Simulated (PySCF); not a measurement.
# C3H6N2O2Si (SMILES COc1nnc([SiH3])o1): what the fields show

```xyz
14

C     3.0156    0.4441    0.5350
O     1.7517    0.7750    1.0941
C     0.7302    0.2059    0.4870
N     0.7434   -0.6089   -0.5184
N    -0.5516   -0.9194   -0.7596
C    -1.2810   -0.2883    0.0936
Si   -3.1513   -0.2986    0.2606
O    -0.5072    0.4645    0.9371
H     3.1455   -0.6390    0.4991
H     3.7555    0.9005    1.1882
H     3.0993    0.8432   -0.4777
H    -3.5984   -1.6793    0.1080
H    -3.7034    0.5687   -0.7801
H    -3.4489    0.2313    1.5908
```

Geometry: GFN2-xTB.

Theory: PySCF 2.14.0, PBE0/pcSseg-1, SCF density, gas phase, non-relativistic.

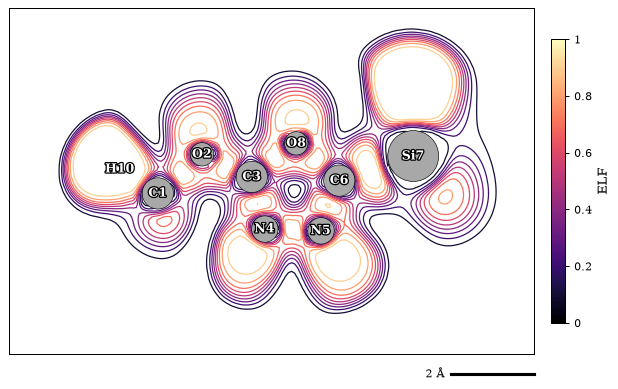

Figure 1. Electron localisation function on the plane of atoms N4, C3 and O8. Grey discs cover the atomic cores.

What does the map show?

- Atoms in the plane: C, O, N, Si and H.
- C–N (1.29 Å): the ELF peaks at about 0.90 between the atoms (a covalent bond).
- C–O (1.32 Å): the ELF peaks at about 0.90 between the atoms (a shared but strongly polarised pair).
- N–N (1.35 Å): the ELF peaks at about 0.90 between the atoms; localised, covalent bonding.
- C–Si (1.88 Å): the ELF peaks at about 1 between the atoms (a covalent bond).
- C–H (1.09 Å): the ELF climbs to about 1 towards the hydrogen, as it does in any bond to H; an ordinary covalent bond to hydrogen.
- The ELF also peaks beside N5, N4, O2 and O8, away from the bonds: lone-pair regions.

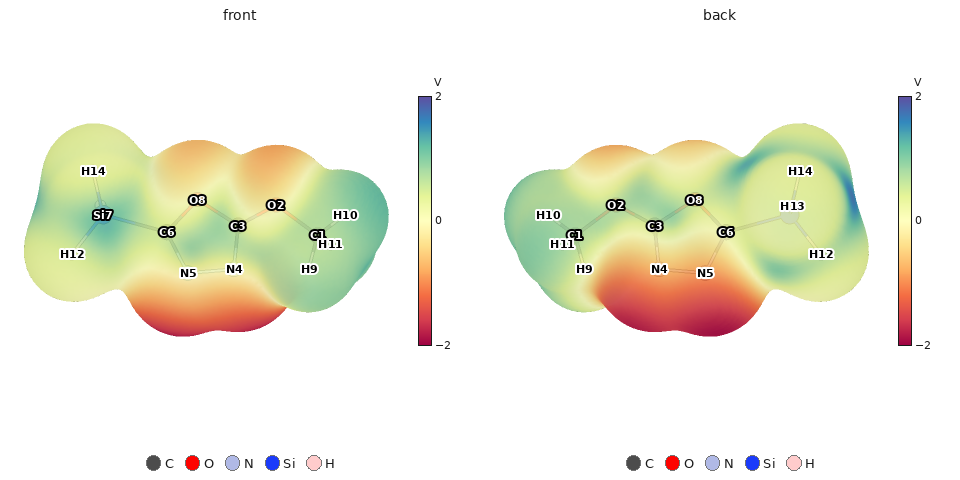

Figure 2. The electrostatic potential painted on the density surface at 0.002 e/bohr³, seen from the front and from behind; red is negative and blue positive.

Describe the electrostatic potential map.

The most negative region (about −1.9 V) lies over N5, the most positive (about +1.6 V) over Si7. N5 is a likely acceptor of a hydrogen bond.

Time and hardware: the PBE0/pcSseg-1 NMR shielding run behind this (14 atoms in its input) took 22 s on one thread of Arm Neoverse V2, with a peak memory of 0.77 GiB. The host was shared with other jobs.
